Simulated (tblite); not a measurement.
Geometry relaxation, with input and output: C6H13Al (part 1 of 2)

System: C6H13Al, SMILES [AlH2][CH2]CC1CCC1.
Method: GFN2-xTB geometry optimisation, gas phase (tblite 0.8.0).

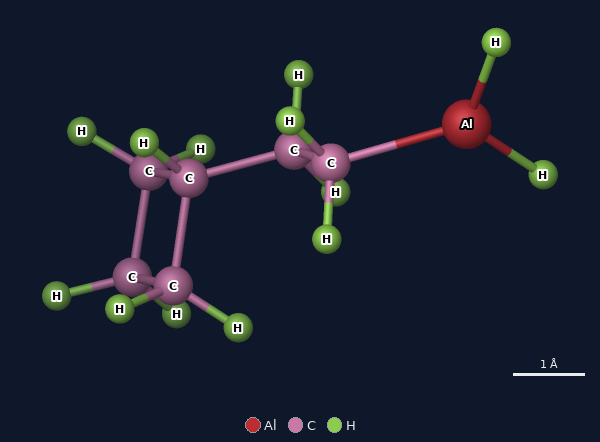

**Figure 1.** The input geometry (ball-and-stick view, seen at a tilt). Sticks mark near contacts. Bond lengths as drawn: Al–C 2.01 Å, Al–H 1.59 Å, C–C 1.52 to 1.55 Å and C–H 1.10 to 1.12 Å.

### Summary

| quantity | value |
| --- | --- |
| outcome | converged |
| total energy | −558.2328 eV |
| hardware | 1 CPU thread, shared host |
| wall time | 1.4 s |
| peak memory | 0.18 GiB |

### Input file
```
{"job": {"xc": "GFN2-xTB", "basis": "xTB", "kind": "relax"}, "charge": 0, "multiplicity": 1}
Al     3.557400    -0.321700     0.063600
C      1.772200     0.527600     0.449100
C      0.676300    -0.099500    -0.389200
C     -0.691200     0.574000    -0.107700
C     -1.334600     0.124200     1.223600
C     -2.494400    -0.494000     0.440200
C     -1.848700    -0.060100    -0.873700
H      3.756700    -1.882100     0.292400
H      4.756900     0.572400    -0.483600
H      1.558500     0.375300     1.542900
H      1.855000     1.609100     0.247300
H      0.903800     0.052900    -1.465900
H      0.606800    -1.189600    -0.190900
H     -0.664900     1.672900    -0.217100
H     -0.753300    -0.626900     1.781400
H     -1.658000     0.990300     1.850900
H     -3.455400     0.023900     0.638800
H     -2.534000    -1.604500     0.553800
H     -2.460500     0.696800    -1.403200
H     -1.553900    -0.930300    -1.495700
```

The first line tells a small driver script what to run in tblite; the rest is the geometry in Å.

Launch command:
```bash
OMP_NUM_THREADS=1 python <driver script> task.json out
```

### Log
```
step      E/eV     max force
  0    -557.92380    1.360
  1    -558.04023    0.577
  2    -558.11093    0.476
  3    -558.14530    0.373
  4    -558.16187    0.261
  5    -558.17266    0.192
  6    -558.18063    0.232
  7    -558.18513    0.134
  8    -558.18742    0.105
  9    -558.18910    0.084
 10    -558.19068    0.101
 11    -558.19212    0.087
 12    -558.19335    0.066
 13    -558.19430    0.081
 14    -558.19495    0.081
 15    -558.19533    0.044
 16    -558.19553    0.031
 17    -558.19564    0.025
 18    -558.19574    0.030
 19    -558.19583    0.023
 20    -558.19594    0.026
 21    -558.19604    0.023
 22    -558.19615    0.035
 23    -558.19626    0.032
 24    -558.19637    0.022
 25    -558.19648    0.022
 26    -558.19659    0.029
 27    -558.19673    0.040
 28    -558.19691    0.038
 29    -558.19713    0.041
 30    -558.19730    0.028
 31    -558.19743    0.028
 32    -558.19756    0.029
 33    -558.19777    0.036
 34    -558.19813    0.054
 35    -558.19866    0.070
 36    -558.19931    0.063
 37    -558.20002    0.057
 38    -558.20084    0.071
 39    -558.20188    0.116
 40    -558.20326    0.153
 41    -558.20481    0.139
 42    -558.20627    0.092
 43    -558.20767    0.103
 44    -558.20908    0.110
 45    -558.21025    0.146
 46    -558.21133    0.118
 47    -558.21258    0.069
 48    -558.21388    0.079
 49    -558.21450    0.080
 50    -558.21554    0.068
 51    -558.21622    0.057
 52    -558.21677    0.046
 53    -558.21726    0.059
 54    -558.21765    0.062
 55    -558.21799    0.044
 56    -558.21826    0.038
 57    -558.21852    0.036
 58    -558.21876    0.034
 59    -558.21903    0.044
 60    -558.21927    0.037
 61    -558.21942    0.026
 62    -558.21951    0.023
 63    -558.21957    0.018
 64    -558.21966    0.024
 65    -558.21974    0.022
 66    -558.21981    0.020
 67    -558.21986    0.015
 68    -558.21991    0.014
 69    -558.21997    0.016
 70    -558.22005    0.023
 71    -558.22015    0.027
 72    -558.22028    0.030
 73    -558.22044    0.033
 74    -558.22062    0.028
 75    -558.22080    0.026
 76    -558.22096    0.033
 77    -558.22112    0.033
 78    -558.22130    0.035
 79    -558.22153    0.043
 80    -558.22187    0.064
 81    -558.22235    0.070
 82    -558.22292    0.067
 83    -558.22352    0.050
 84    -558.22378    0.070
 85    -558.22451    0.066
 86    -558.22500    0.060
 87    -558.22595    0.054
 88    -558.22629    0.040
 89    -558.22665    0.034
 90    -558.22725    0.031
 91    -558.22738    0.027
 92    -558.22756    0.026
 93    -558.22767    0.028
 94    -558.22779    0.027
 95    -558.22791    0.027
 96    -558.22801    0.018
 97    -558.22808    0.018
 98    -558.22815    0.020
 99    -558.22823    0.021
100    -558.22831    0.020
101    -558.22840    0.018
102    -558.22847    0.027
103    -558.22854    0.034
104    -558.22862    0.031
105    -558.22876    0.021
106    -558.22887    0.024
107    -558.22896    0.021
108    -558.22901    0.018
109    -558.22904    0.015
110    -558.22908    0.012
111    -558.22911    0.014
112    -558.22914    0.016
113    -558.22917    0.011
114    -558.22920    0.012
115    -558.22924    0.012
116    -558.22927    0.013
117    -558.22930    0.015
118    -558.22937    0.024
119    -558.22947    0.037
120    -558.22964    0.043
121    -558.22984    0.040
122    -558.23003    0.029
123    -558.23018    0.023
124    -558.23033    0.027
125    -558.23051    0.032
126    -558.23070    0.029
127    -558.23088    0.028
128    -558.23100    0.028
129    -558.23113    0.027
130    -558.23126    0.025
131    -558.23136    0.020
132    -558.23142    0.019
133    -558.23148    0.015
134    -558.23153    0.015
135    -558.23156    0.016
136    -558.23159    0.011
137    -558.23160    0.009
138    -558.23162    0.009
139    -558.23164    0.013
140    -558.23166    0.017
141    -558.23169    0.016
142    -558.23172    0.011
143    -558.23176    0.011
144    -558.23178    0.009
145    -558.23179    0.010
146    -558.23181    0.009
147    -558.23184    0.011
148    -558.23187    0.012
149    -558.23190    0.011
150    -558.23192    0.013
151    -558.23195    0.012
152    -558.23197    0.012
153    -558.23202    0.010
154    -558.23204    0.010
155    -558.23207    0.008
156    -558.23208    0.009
157    -558.23210    0.008
158    -558.23211    0.007
159    -558.23212    0.009
160    -558.23214    0.009
161    -558.23215    0.010
162    -558.23217    0.009
163    -558.23219    0.009
164    -558.23221    0.010
165    -558.23223    0.010
166    -558.23225    0.009
167    -558.23227    0.008
168    -558.23228    0.009
169    -558.23230    0.009
170    -558.23232    0.009
171    -558.23234    0.009
172    -558.23236    0.008
173    -558.23238    0.010
174    -558.23240    0.012
175    -558.23242    0.013
176    -558.23244    0.012
177    -558.23246    0.011
178    -558.23248    0.011
179    -558.23251    0.012
180    -558.23253    0.010
181    -558.23254    0.008
182    -558.23255    0.007
183    -558.23255    0.006
184    -558.23256    0.006
185    -558.23257    0.006
186    -558.23257    0.005
187    -558.23258    0.005
188    -558.23258    0.005
189    -558.23258    0.004
190    -558.23259    0.004
191    -558.23259    0.005
192    -558.23259    0.004
193    -558.23260    0.006
194    -558.23260    0.006
195    -558.23261    0.004
196    -558.23261    0.004
197    -558.23261    0.004
198    -558.23262    0.005
199    -558.23262    0.005
200    -558.23263    0.007
201    -558.23264    0.007
202    -558.23265    0.008
203    -558.23266    0.010
204    -558.23267    0.010
205    -558.23268    0.009
206    -558.23270    0.009
207    -558.23271    0.010
208    -558.23273    0.009
209    -558.23275    0.010
210    -558.23277    0.010
211    -558.23279    0.010
212    -558.23280    0.007
213    -558.23280    0.007
214    -558.23281    0.005
215    -558.23281    0.005
216    -558.23281    0.003
217    -558.23281    0.002
```

### Trajectory as extended XYZ (Å, eV, eV/Å), 12 frames, from step=0 to step=217
```
20
Properties=species:S:1:pos:R:3:forces:R:3 step=0 energy=-557.92380
Al    3.5574   -0.3217    0.0636    0.0130   0.0570   0.0200
C     1.7722    0.5276    0.4491    1.1520  -0.3310   0.6420
C     0.6763   -0.0995   -0.3892   -0.8130   0.4550  -0.4390
C    -0.6912    0.5740   -0.1077    0.6400  -0.3900   0.2220
C    -1.3346    0.1242    1.2236   -0.0680   0.5860   0.3680
C    -2.4944   -0.4940    0.4402   -0.4870  -0.4720   0.3220
C    -1.8487   -0.0601   -0.8737   -0.4920  -0.0380  -0.5760
H     3.7567   -1.8821    0.2924    0.1100   0.3860  -0.1310
H     4.7569    0.5724   -0.4836   -0.1960  -0.3990   0.1220
H     1.5585    0.3753    1.5429   -0.1700   0.3770  -0.6380
H     1.8550    1.6091    0.2473   -0.2660  -0.0810   0.2130
H     0.9038    0.0529   -1.4659   -0.0670  -0.2140   0.4000
H     0.6068   -1.1896   -0.1909   -0.0310   0.5510  -0.1520
H    -0.6649    1.6729   -0.2171    0.3350  -0.4800  -0.0070
H    -0.7533   -0.6269    1.7814   -0.1810   0.6020  -0.0210
H    -1.6580    0.9903    1.8509    0.4520  -0.8510  -0.1610
H    -3.4554    0.0239    0.6388    0.4020  -0.7800  -0.0700
H    -2.5340   -1.6045    0.5538   -0.4460   0.9360   0.0030
H    -2.4605    0.6968   -1.4032    0.3870  -0.7210  -0.1410
H    -1.5539   -0.9303   -1.4957   -0.2720   0.8090   0.0240
20
Properties=species:S:1:pos:R:3:forces:R:3 step=19 energy=-558.19583
Al    3.5626   -0.3162    0.0795    0.0030  -0.0070   0.0020
C     1.7999    0.5319    0.4704   -0.0190   0.0090  -0.0060
C     0.6744   -0.0780   -0.3946    0.0020   0.0090   0.0030
C    -0.6821    0.5517   -0.1018    0.0070  -0.0100  -0.0060
C    -1.3400    0.1284    1.2266    0.0080   0.0020  -0.0070
C    -2.5097   -0.4963    0.4515   -0.0040  -0.0060  -0.0050
C    -1.8665   -0.0632   -0.8742    0.0110   0.0060  -0.0050
H     3.8259   -1.8349    0.2448   -0.0130  -0.0070  -0.0010
H     4.7817    0.4636   -0.4783    0.0000   0.0030   0.0040
H     1.4910    0.4428    1.5245    0.0050   0.0060   0.0030
H     1.8330    1.6172    0.2768    0.0140   0.0080  -0.0090
H     0.9074    0.0620   -1.4568    0.0080   0.0020   0.0160
H     0.6163   -1.1570   -0.2147    0.0040   0.0170  -0.0130
H    -0.6077    1.6360   -0.2202   -0.0070  -0.0190   0.0010
H    -0.7548   -0.5856    1.8033   -0.0030   0.0010   0.0040
H    -1.6225    0.9561    1.8742    0.0080  -0.0030   0.0090
H    -3.4776   -0.0423    0.6513   -0.0070   0.0100   0.0040
H    -2.6007   -1.5733    0.5714   -0.0080  -0.0200   0.0080
H    -2.4518    0.6530   -1.4470   -0.0010   0.0020  -0.0040
H    -1.5838   -0.8852   -1.5296   -0.0070  -0.0030   0.0020
20
Properties=species:S:1:pos:R:3:forces:R:3 step=39 energy=-558.20188
Al    3.5231   -0.3410    0.1118   -0.1100   0.0350  -0.0150
C     1.8050    0.6181    0.4595   -0.0190  -0.0160  -0.0110
C     0.7017   -0.0216   -0.4132   -0.0410  -0.0040  -0.0170
C    -0.6826    0.5385   -0.1001    0.0480  -0.0190   0.0130
C    -1.3149    0.0785    1.2299    0.0400   0.0160   0.0040
C    -2.5150   -0.4963    0.4646   -0.0130  -0.0040  -0.0170
C    -1.8586   -0.1036   -0.8661    0.0560   0.0320  -0.0330
H     3.6446   -1.8872    0.1979    0.0030   0.0290   0.0030
H     4.7992    0.3855   -0.3777    0.0580  -0.0240   0.0130
H     1.4517    0.5887    1.5033    0.0530   0.0130  -0.0270
H     1.8754    1.6885    0.2071   -0.0060  -0.0060   0.0280
H     0.9204    0.1533   -1.4736    0.0210  -0.0090   0.0280
H     0.7035   -1.1076   -0.2601   -0.0500   0.0090   0.0000
H    -0.6457    1.6273   -0.2030   -0.0670  -0.0450   0.0100
H    -0.7292   -0.6745    1.7537    0.0240  -0.0130  -0.0030
H    -1.5581    0.8777    1.9281    0.0050   0.0030  -0.0180
H    -3.4530    0.0169    0.6609   -0.0230   0.0150   0.0110
H    -2.6701   -1.5648    0.5936   -0.0040  -0.0180   0.0210
H    -2.4401    0.5848   -1.4766    0.0210  -0.0010  -0.0010
H    -1.5625   -0.9507   -1.4827    0.0030   0.0080   0.0090
20
Properties=species:S:1:pos:R:3:forces:R:3 step=59 energy=-558.21903
Al    3.4262   -0.3408    0.1383   -0.0110   0.0080  -0.0010
C     1.8105    0.8020    0.3970    0.0000   0.0060  -0.0050
C     0.7300    0.0970   -0.4531    0.0200  -0.0030   0.0060
C    -0.6851    0.5198   -0.0946   -0.0040   0.0070   0.0200
C    -1.2485   -0.0271    1.2312   -0.0380  -0.0210  -0.0050
C    -2.5116   -0.4902    0.4895   -0.0080  -0.0040  -0.0090
C    -1.8256   -0.1889   -0.8511    0.0030  -0.0030   0.0200
H     3.2331   -1.8783    0.0901   -0.0050  -0.0250  -0.0100
H     4.8850    0.1207   -0.0973    0.0230   0.0160   0.0130
H     1.4592    0.8241    1.4407   -0.0040  -0.0060  -0.0120
H     1.8874    1.8555    0.0968   -0.0140  -0.0080   0.0060
H     0.9128    0.3012   -1.5138    0.0000  -0.0060  -0.0100
H     0.8132   -0.9913   -0.3167    0.0150  -0.0080  -0.0120
H    -0.7710    1.6062   -0.1574    0.0050   0.0310  -0.0010
H    -0.6603   -0.8576    1.6196    0.0030   0.0150   0.0020
H    -1.4074    0.6970    2.0284    0.0140   0.0080  -0.0200
H    -3.3727    0.1484    0.6761    0.0000  -0.0040   0.0090
H    -2.8023   -1.5264    0.6483   -0.0050  -0.0010   0.0110
H    -2.3918    0.4252   -1.5488    0.0130  -0.0030   0.0040
H    -1.4863   -1.0858   -1.3661   -0.0060   0.0010  -0.0050
```

Hardware used: one thread of Intel Xeon Platinum 8581C. The machine was shared with other jobs.
